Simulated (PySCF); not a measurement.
# H8NPSi2 (SMILES [SiH3]N([SiH3])P): what the fields show

Input file:

```
{"job": {"kind": "nmr", "xc": "PBE0", "basis": "pcSseg-2"}, "charge": 0, "multiplicity": 1}
Si     0.450086    -1.277569     1.211657
N      0.117092    -0.171800    -0.112175
Si    -0.663234     1.391650     0.033480
P      0.613929    -0.716551    -1.690755
H     -0.044724    -0.636026     2.464448
H      1.914941    -1.548185     1.334559
H     -0.245923    -2.585371     1.012664
H     -0.991028     1.651095     1.466110
H     -1.916434     1.419458    -0.783774
H      0.241955     2.464982    -0.482976
H      1.270580     0.467175    -2.165211
H     -0.576669    -0.430166    -2.437912
```

Run with:

```sh
OMP_NUM_THREADS=1 python cluster_run.py task.json out
```

Geometry: PBE0-D3(BJ)/def2-SVP.

These are results of PySCF, PBE0/pcSseg-2, SCF density, gas phase, non-relativistic, not measurements.

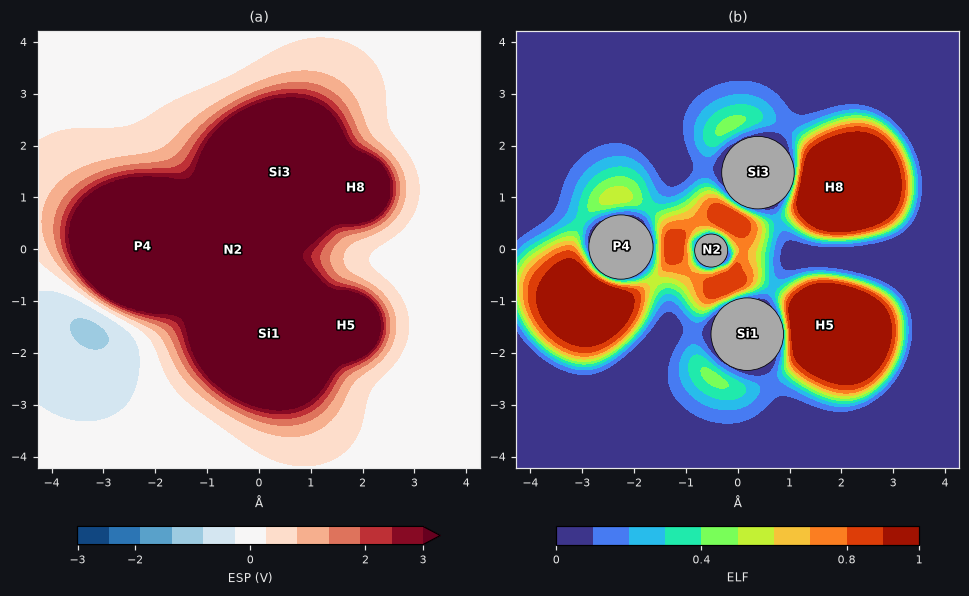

Figure 1. (a) molecular electrostatic potential; (b) electron localisation function on the plane of atoms Si1, N2 and Si3. Grey discs cover the atomic cores in the ELF map.

What does the map show?

The section cuts through Si, N, P and H sites. P–N (1.74 Å): the ELF peaks at about 0.90 between the atoms; a polar covalent bond. Si–N (1.75 Å): the ELF peaks at about 0.90 between the atoms, as expected for a polar covalent bond. Si–H (1.49 Å): the ELF climbs to about 1 towards the hydrogen, as it does in any bond to H. The ELF also peaks beside P4, away from the bonds: lone-pair regions. In this plane, outside the dense part of the molecule, the potential is most negative (−0.9 V) near P4.

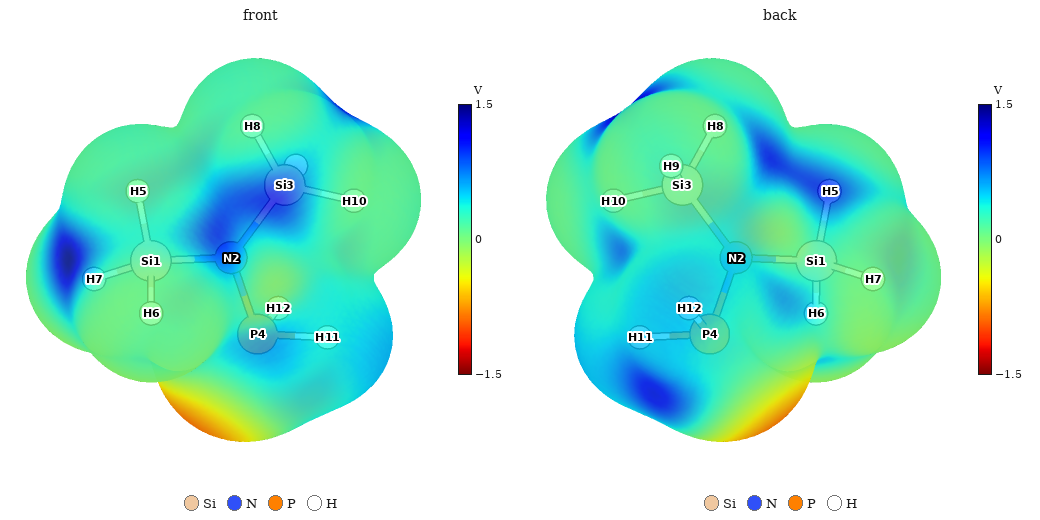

Figure 2. The molecular electrostatic potential painted on the density surface at 0.002 e/bohr³, seen from the front and from behind; red is negative and blue positive.

Where is the surface potential most negative and most positive?

The most negative region (about −0.8 V, or −18 kcal/mol for a unit charge) lies over P4, the most positive (about +1.3 V, or +30 kcal/mol for a unit charge) over Si1 and Si3.

What dipole moment does the calculation give?

Its dipole moment is 0.66 D.

The PBE0/pcSseg-2 NMR shielding run behind this (12 atoms in its input) needed 34 s of wall time on one thread of Arm Neoverse V2, with a peak memory of 1 GiB. The host was shared, so the time is rough.
